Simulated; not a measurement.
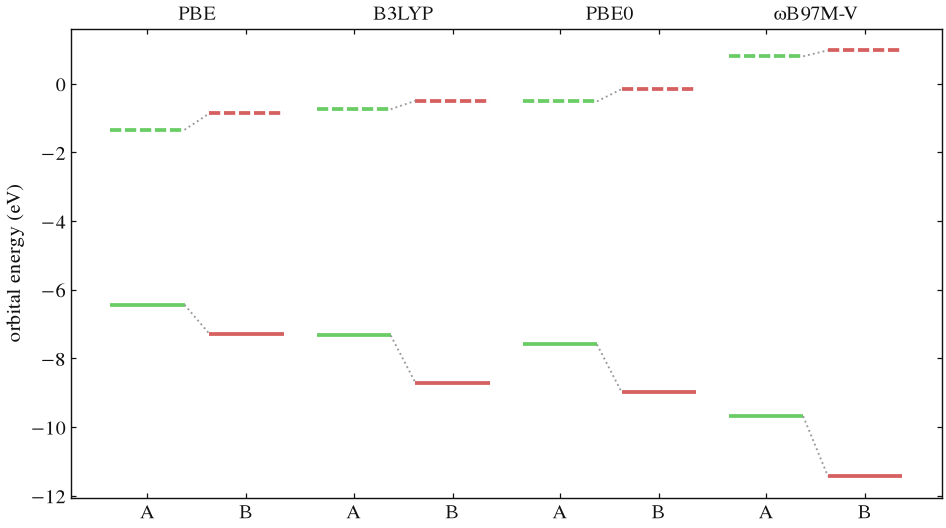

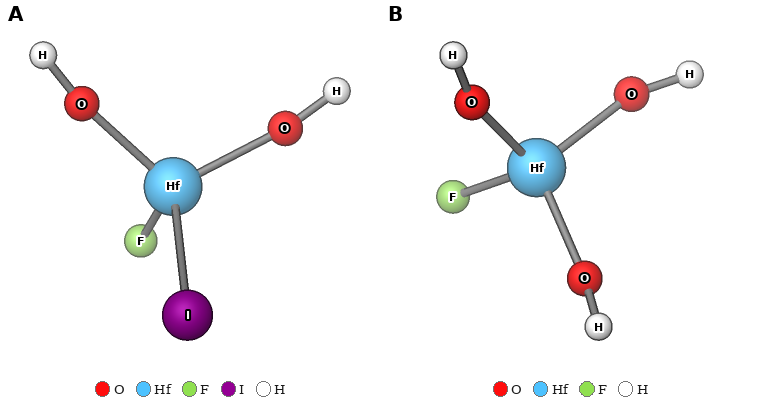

One change: A, HfH₂O₂IF (SMILES [OH][Hf]([OH])([F])[I]), becomes B, HfH₃O₃F (SMILES [OH][Hf]([OH])([OH])[F]). I on Hf is replaced by OH. HOMO (solid) and LUMO (dashed) computed in def2-TZVPP at PBE0-D4/def2-TZVP geometries, both minima by their frequencies, gas phase. Empty levels above zero depend strongly on the basis.

> What does the change do to HOMO and LUMO?

PBE: the HOMO falls by 0.84 eV, the LUMO rises by 0.48 eV, and the separation goes from 5.10 to 6.42 eV. B3LYP: the HOMO falls by 1.38 eV, the LUMO rises by 0.25 eV, and the separation goes from 6.59 to 8.22 eV. PBE0: the HOMO falls by 1.40 eV, the LUMO rises by 0.36 eV, and the separation goes from 7.08 to 8.84 eV. ωB97M-V: the HOMO falls by 1.75 eV, the LUMO rises by 0.17 eV, and the separation goes from 10.48 to 12.41 eV.

> Do the functionals agree on the effect?

They agree on the direction for both levels; the HOMO shift lies between −1.75 and −0.84 eV and the LUMO shift between 0.17 and 0.48 eV, while the separations themselves differ by up to 6.0 eV between functionals.

Caveats: core potentials past krypton; spin-orbit coupling is left out, and with I and Hf it can shift these values.
